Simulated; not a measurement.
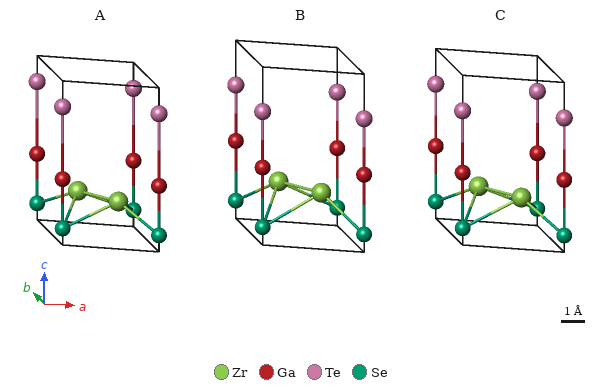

3 geometries from one relaxation of crystalline Zr$_{2}$GaTeSe (a generated structure, set up in P6mm) (coarse preliminary run), in shuffled order. A ball-and-stick model of the cell of the calculation, seen slightly off an axis.

Computed with an electronic-structure code, DFT PBE, scalar-relativistic, plane waves, PAW. Settings: plane-wave cutoff 420 eV; k-point mesh 6 × 6 × 2; occupations gaussian; smearing width 0.1 eV; no spin polarisation; cell and atoms relaxed; force threshold 0.04 eV/Å; at most 70 steps.

Q: Order the frames from highest to lowest energy.

A: A, C, B. They are steps 0, 2, 9, at +1310 meV per atom, +136 meV per atom relative to the last. The atom that moves furthest relative to the cell is the Te atom (0.76 Å along −c). By element the largest moves are Te 0.76 Å, Ga 0.28 Å, Zr 0.24 Å. Se stays in place. The volume changes by +20.2 %, with a = b 4.448 → 4.682 Å (+5.3 %), c 7.574 → 8.219 Å (+8.5 %). Some distances before and after: Te–Zr 3.969 → 5.069 Å, Se–Te 1.959 → 2.882 Å, Ga–Te 3.335 → 2.582 Å, Ga–Se 2.280 → 2.754 Å. Among the angles between lasting bonds that change: Se–Zr–Se 106.2° → 100.4°, Zr–Zr–Se 157.4° → 152.5°. The space group stays P6mm (No. 183). Over 8 accepted moves (9 points after the start) the energy falls by 1310 meV per atom. The largest force component goes from 22 to 0.0086 eV/Å. The pressure goes from 31.03 to 0.01 GPa. The SCF was repeated once at an unchanged geometry on a basis and grid sized afresh for the cell, which shifted the energy by 0.9 meV per atom at most. Cost: 3.1 min on 1 thread of Arm Neoverse N1, on a shared host, peak memory 0.45 GiB.

Limits of the set-up: the k-point mesh is coarse for a cell with partly filled bands.
